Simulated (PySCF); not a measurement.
```tsv
atom	x (Å)	y (Å)	z (Å)
C	-2.2983	-0.0490	-0.5862
C	-0.9502	-0.2353	0.0080
C	0.1993	0.1033	-0.5665
C	1.4889	-0.1283	0.1180
N	2.5788	0.2674	-0.5921
O	1.5935	-0.6277	1.2199
H	-2.8034	-1.0111	-0.6684
H	-2.2395	0.4070	-1.5717
H	-2.9055	0.5821	0.0624
H	-0.9101	-0.6852	0.9921
H	0.2301	0.5563	-1.5481
H	2.5085	0.6832	-1.5026
H	3.4904	0.1396	-0.1865
```

Geometry: GFN2-xTB.

Level of theory: KT2/pcSseg-1, SCF density, gas phase, non-relativistic (PySCF).

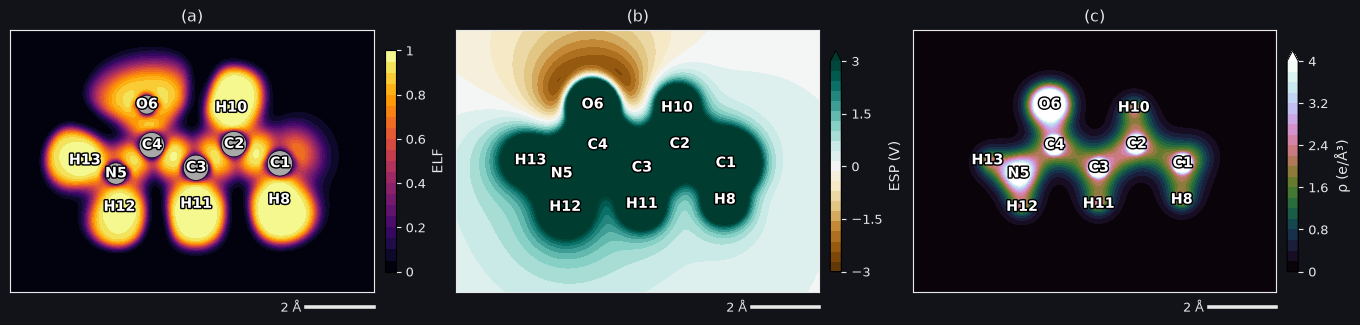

C4H7NO (crotonamide). (a) electron localisation function; (b) electrostatic potential; (c) total electron density on the plane of atoms C2, C1 and H8. Grey discs cover the atomic cores in the ELF map.

**What does the map show?**

- The section cuts through C, N, O and H sites.
- C–O (1.21 Å): ρ at the midpoint is about 3.2 e/Å³; the ELF peaks at about 0.85 between the atoms; a multiple bond.
- C–C (1.33 Å): ρ at the midpoint is about 2.3 e/Å³; the ELF peaks at about 0.95 between the atoms: a short, multiple covalent bond.
- C–N (1.36 Å): the density is about 2.3 e/Å³ at the midpoint; the ELF peaks at about 0.90 between the atoms: a covalent bond.
- N–H (1.00 Å): ρ at the midpoint is about 2.9 e/Å³; the ELF climbs to about 1 towards the hydrogen, as it does in any bond to H; a covalent bond by its length.
- C–C (1.48 Å): ρ at the midpoint is about 1.8 e/Å³; the ELF peaks at about 0.95 between the atoms, as expected for a covalent bond.
- The ELF also peaks beside O6, away from the bonds: lone-pair regions.
- Outside the dense part of the molecule the potential is most negative (−2.5 V) near O6.

The KT2/pcSseg-1 NMR shielding run behind this (13 atoms in its input) took 24 s (wall time) on one thread of Intel Xeon Platinum 8488C, with a peak memory of 0.55 GiB. The host was shared, so the time is rough.
